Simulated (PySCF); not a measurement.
**NMR shielding calculation, with input and output: C$_{4}$H$_{9}$BS$_{2}$**

The run: NMR shielding calculation of C$_{4}$H$_{9}$BS$_{2}$. Method and program: GIAO PBE0/pcSseg-1 NMR shielding, non-relativistic, gas phase (PySCF 2.14.0).

The geometry comes from this level: GFN2-xTB. It belongs to a series of runs on one base structure; here: constitutional isomer. Figures and captions count atoms from 1; the log counts them from 0 in places.

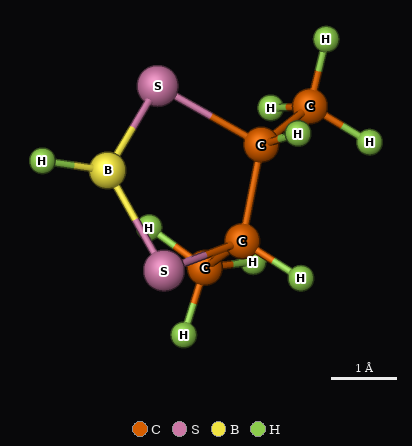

The structure (ball-and-stick view, seen at a tilt).

## Results in brief

| quantity | value |
| --- | --- |
| outcome | converged |
| total energy | −978.577552 hartree |
| HOMO | −6.93 eV |
| LUMO | −0.68 eV |
| dipole moment | 2.61 D |
| isotropic shielding, C | 125.0 to 169.7 ppm |
| isotropic shielding, S | 323.4 to 387.6 ppm |
| isotropic shielding, B | 41.2 ppm |
| isotropic shielding, H | 25.1 to 30.7 ppm |
| hardware | 1 CPU thread, shared host |
| wall time | 63 s |
| peak memory | 0.87 GiB |

## Input file
```
{"job": {"kind": "nmr", "xc": "PBE0", "basis": "pcSseg-1"}, "charge": 0, "multiplicity": 1}
C     -1.626869    -0.348122     0.067231
C     -0.389319    -0.299162    -0.814860
S      0.186580    -2.033455    -1.121226
B      1.275993    -2.107088     0.278641
S      1.590735    -0.561701     1.085329
C      0.775785     0.480603    -0.218453
C      0.395454     1.836732     0.349617
H     -1.364336    -0.682216     1.069769
H     -2.348463    -1.045754    -0.351443
H     -2.091938     0.632867     0.129753
H     -0.641804     0.106989    -1.797620
H      1.758652    -3.102585     0.633777
H      1.545558     0.609314    -0.987156
H     -0.110497     2.430585    -0.409452
H     -0.255670     1.728389     1.212395
H      1.292540     2.363548     0.664738
```

The first line tells a small driver script what to run in PySCF; the rest is the geometry in Å.

Launched with:
```bash
OMP_NUM_THREADS=1 python <driver script> task.json out
```

## What the program printed
```
coarse grid: 14264 points
cycle   1  E = -978.5011588385  dE =  8.009e-01  |g| = 3.258e-01  |ddm| = 3.659e+00
cycle   2  E = -978.5056447042  dE = -4.486e-03  |g| = 3.229e-01  |ddm| = 6.551e-01
cycle   3  E = -978.5317300011  dE = -2.609e-02  |g| = 3.677e-02  |ddm| = 2.973e-01
cycle   4  E = -978.5319635100  dE = -2.335e-04  |g| = 2.156e-02  |ddm| = 6.341e-02
cycle   5  E = -978.5320775579  dE = -1.140e-04  |g| = 5.854e-03  |ddm| = 2.909e-02
cycle   6  E = -978.5320869189  dE = -9.361e-06  |g| = 1.878e-03  |ddm| = 1.053e-02
final grid: 127880 points
cycle   7  E = -978.5775144168  dE = -3.569e-05  |g| = 1.220e-02  |ddm| = 3.852e-02
cycle   8  E = -978.5774771270  dE =  3.729e-05  |g| = 1.707e-02  |ddm| = 2.909e-02
cycle   9  E = -978.5775511357  dE = -7.401e-05  |g| = 1.613e-03  |ddm| = 1.873e-02
cycle  10  E = -978.5775517859  dE = -6.503e-07  |g| = 2.684e-04  |ddm| = 1.996e-03
cycle  11  E = -978.5775518046  dE = -1.864e-08  |g| = 8.409e-05  |ddm| = 3.673e-04
cycle  12  E = -978.5775518064  dE = -1.842e-09  |g| = 3.089e-05  |ddm| = 1.252e-04
cycle  13  E = -978.5775518067  dE = -2.804e-10  |g| = 4.336e-06  |ddm| = 4.087e-05
```

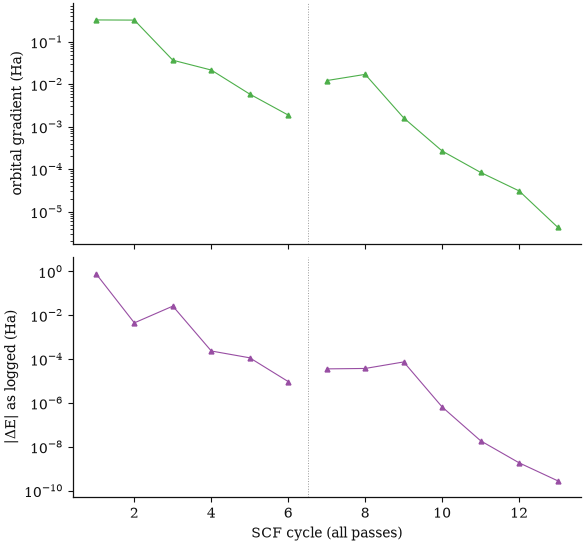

Convergence of the self-consistent field: orbital gradient and size of the energy change against the SCF cycle. The dotted line marks the change from a coarse to the final integration grid. The first 6 cycles use a coarse grid, the final grid takes over at cycle 7, and the field converges after 13 cycles in all.

```
converged SCF energy = -978.5775518067

GIAO shielding tensors (ppm)
atom      isotropic    diamagn.    paramagn.     s11        s22        s33       span
  0 C      169.712     248.657     -78.945    149.206    171.947    187.985     38.779
  1 C      129.396     250.116    -120.720     93.770    139.059    155.360     61.591
  2 S      323.379    1058.202    -734.822    251.855    285.820    432.463    180.607
  3 B       41.195     197.829    -156.633     -7.475     17.233    113.829    121.304
  4 S      387.631    1058.195    -670.564    247.850    359.323    555.720    307.870
  5 C      125.019     251.607    -126.587     80.547    144.224    150.287     69.740
  6 C      168.089     246.971     -78.882    157.430    161.914    184.923     27.493
  7 H       30.239      30.640      -0.401     25.851     30.854     34.013      8.162
  8 H       30.678      30.046       0.632     25.363     29.074     37.595     12.232
  9 H       30.676      30.825      -0.148     24.898     28.872     38.259     13.361
 10 H       28.264      32.508      -4.244     24.625     26.266     33.901      9.276
 11 H       25.135      28.628      -3.494     24.463     25.279     25.662      1.199
 12 H       27.812      32.654      -4.842     24.813     25.562     33.062      8.250
 13 H       30.373      30.077       0.296     25.154     27.823     38.143     12.989
 14 H       30.209      30.426      -0.216     26.387     29.222     35.019      8.632
 15 H       29.920      29.134       0.786     24.605     27.727     37.429     12.824
```

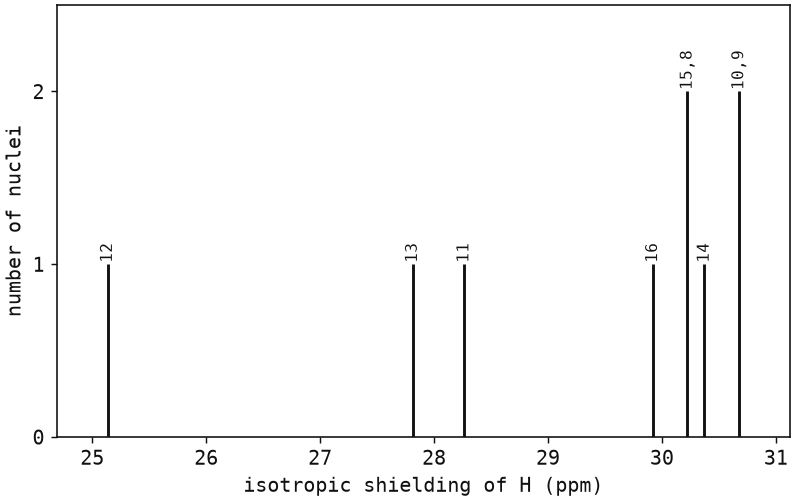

Isotropic shieldings of the hydrogen nuclei in this fixed geometry, labelled by atom number; shielding grows to the right, so chemical shift grows to the left. The least shielded is H12 (25.1 ppm), the most shielded H9 (30.7 ppm).

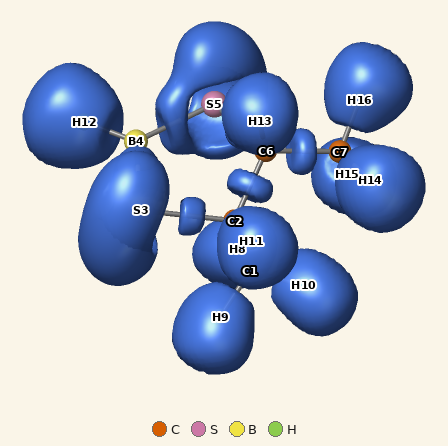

Isosurface of the electron localisation function at 0.8 (blue), seen face on. Core shells and regions of very low density are left out. Values along some short contacts: B–S (1.77 Å): the ELF peaks at about 0.95 between the atoms, as expected for localised, shared-pair bonding.

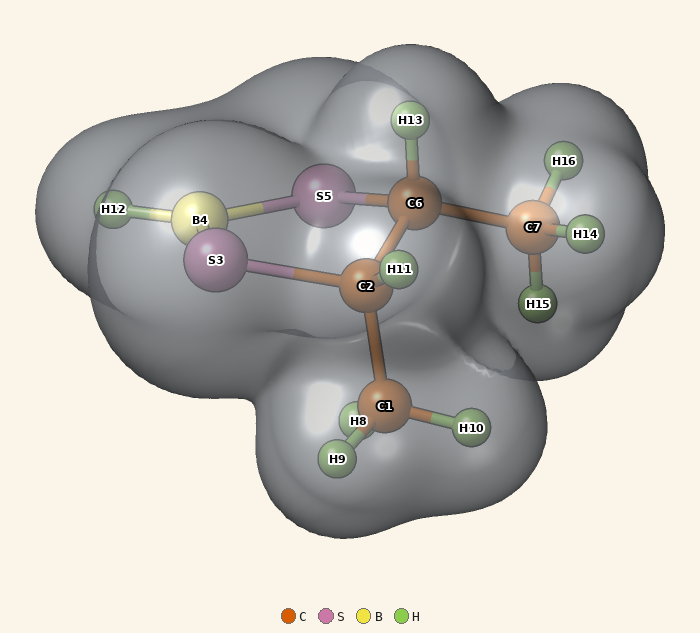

Isosurface of the electron density at 0.05 e/Å³ (grey), seen at a tilt. At this value the surface is in one piece. On the grid the lowest density along these lines, outside the cores, is 1.7 e/Å³ (C–C, 1.52 Å), 1.1 e/Å³ (B–S, 1.77 Å), 1.2 e/Å³ (C–S, 1.85 Å) and 1.9 e/Å³ (C–H, 1.09 Å).

Hardware: one thread of Arm Neoverse N1. The machine was shared with other jobs.
